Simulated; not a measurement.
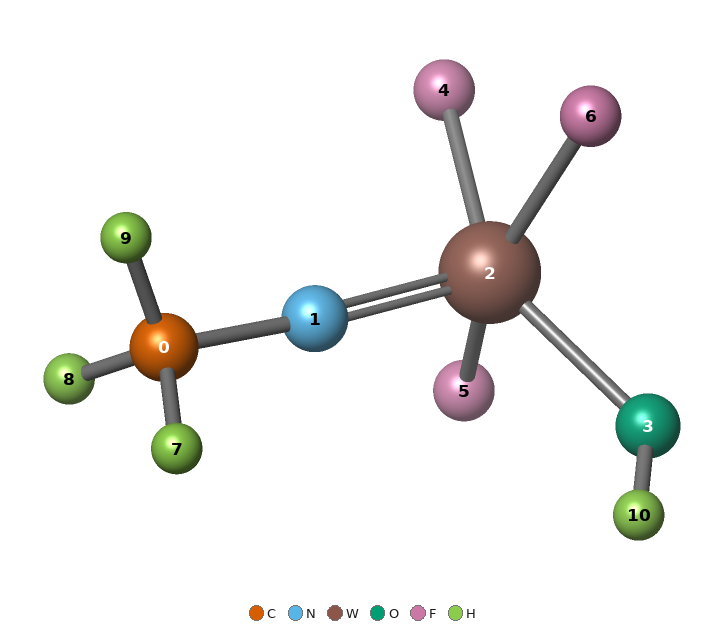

The structure as it stands in the input. Atoms are numbered from 0, in the order of the input.

Input:

```yaml
crystal:
  periodic: [false, false, false]
  atoms:
    - {symbol: C, position_ang: [0.790555, -0.739551, 1.594422]}
    - {symbol: N, position_ang: [0.263697, -0.111379, 0.440876]}
    - {symbol: W, position_ang: [-0.309598, 0.748902, -0.916192]}
    - {symbol: O, position_ang: [-1.429478, -0.427977, -1.857277]}
    - {symbol: F, position_ang: [0.438764, 2.474766, -0.847734]}
    - {symbol: F, position_ang: [-1.836950, 1.608971, -0.243874]}
    - {symbol: F, position_ang: [1.028671, 0.443435, -2.196702]}
    - {symbol: H, position_ang: [0.460349, -1.780943, 1.641143]}
    - {symbol: H, position_ang: [0.448065, -0.221803, 2.494466]}
    - {symbol: H, position_ang: [1.883364, -0.718901, 1.568267]}
    - {symbol: H, position_ang: [-1.671841, -1.332521, -1.656794]}
basis:
  gaussian: {orbitals: def2-SVP}
magnetization: {spin_polarized: true, initial_magnetization: 0}
hamiltonian: {xc: {name: r2SCAN}, dispersion: d3bj}
md: {timestep: 0.5 fs, n_steps: 50, ensemble: nve, temperature: 300, initial_velocities: maxwell_boltzmann, seed: 914}
```

Command:

```sh
dft run in.yaml --threads 4 --pin off --events-out ev --progress --plain --max-ram 11315MiB
```

Output (its end):

```
mean field -14606.99537237 eV, -536.7971789575 hartree, gradient 1.1e-5 eV, S^2 0.000000; 0 other end points of the search recorded, 0 dependent functions left out
the calculation of the forces begins
reference -14606.99540773 eV, -536.7971802570 hartree; 33, 33 occupied and 103, 103 virtual orbitals, 1456 factors
1456 factors; their error is unknown
mean field -14606.99537237 eV, -536.7971789575 hartree, gradient 1.2e-5 eV, S^2 0.000000; 1 other end points of the search recorded, 0 dependent functions left out
the calculation of the forces begins
reference -14606.99540773 eV, -536.7971802570 hartree; 33, 33 occupied and 103, 103 virtual orbitals, 1456 factors
md step    50: t =    25.00 fs  T =   169.9 K  F+E_penalty+E_count = -14607.06143879 eV  E_kin = 0.197617 eV  conserved = -14606.86382140 eV  (39 SCF iters, 5 dispersion substeps)
Total energy: -14607.06147416 eV, -536.7996081533 hartree
Atom 0 at     0.816945    -0.731880     1.652946 Å, force    -2.370024    -1.291848    -1.514659 eV/Å
Atom 1 at     0.265739    -0.133489     0.464987 Å, force     0.239978     0.584425     0.231953 eV/Å
Atom 2 at    -0.300914     0.739968    -0.918367 Å, force    -0.233208     0.193213    -0.163244 eV/Å
Atom 3 at    -1.461818    -0.478669    -1.796771 Å, force     0.683134     0.795663    -0.106970 eV/Å
Atom 4 at     0.445247     2.492686    -0.746534 Å, force    -0.081382    -0.587876    -0.062407 eV/Å
Atom 5 at    -1.865951     1.661912    -0.350899 Å, force     0.375002    -0.340547     0.061362 eV/Å
Atom 6 at     0.994213     0.514059    -2.286608 Å, force    -0.353120    -0.056431     0.481190 eV/Å
Atom 7 at     0.398467    -1.767044     1.698074 Å, force     0.163714     0.328102     0.192551 eV/Å
Atom 8 at     0.530220    -0.229495     2.553014 Å, force    -0.267460     0.763617     0.803556 eV/Å
Atom 9 at     1.855478    -0.844538     1.574193 Å, force     2.097918     0.063560    -0.129643 eV/Å
Atom 10 at    -2.003624    -1.229943    -1.569891 Å, force    -0.254552    -0.451877     0.206310 eV/Å
Dipole moment:    -0.054275    -0.902293     0.570383 e Å
```

The run converged.

Time and hardware: the run behind this (11 atoms in its input) needed 1.8 min (wall time) on 4 threads of AMD EPYC 9R45. The host was shared with other jobs. The program was a development build.
